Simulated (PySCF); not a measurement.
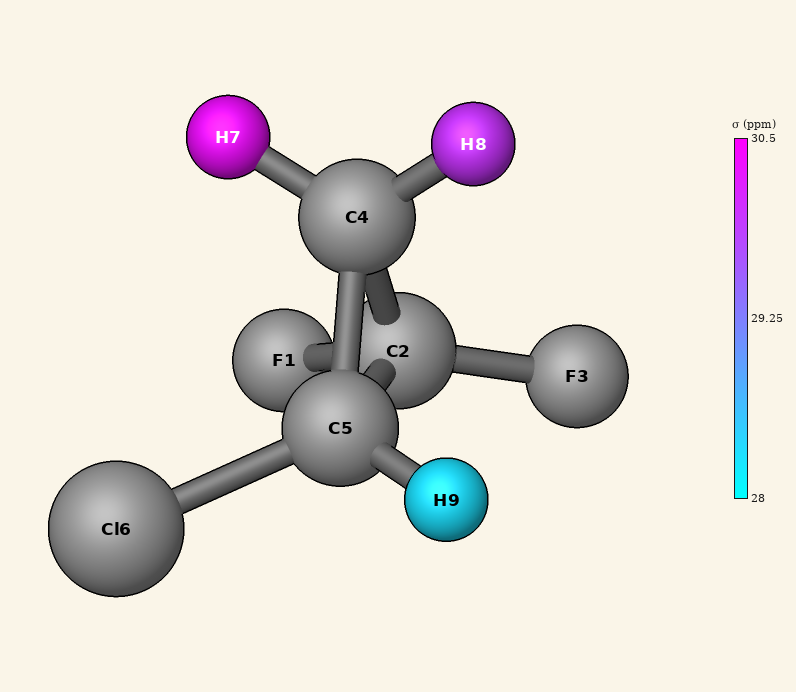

Atoms are coloured by their isotropic NMR shieldings (H only, the others grey). The computed structure is the end point of a GFN2-xTB optimisation. No frequency run is at hand to confirm it as a minimum. Level of theory: GIAO PBE0/pcSseg-1 NMR shielding, non-relativistic, gas phase (PySCF 2.14.0).

Give the isotropic NMR shieldings of the H atoms atom by atom.

```
atom  σ (ppm)
  H7    30.35
  H8    29.98
  H9    28.30
```

The PBE0/pcSseg-1 NMR shielding run behind this (9 atoms in its input) needed 9.9 s (wall time) on one thread (processor not recorded).
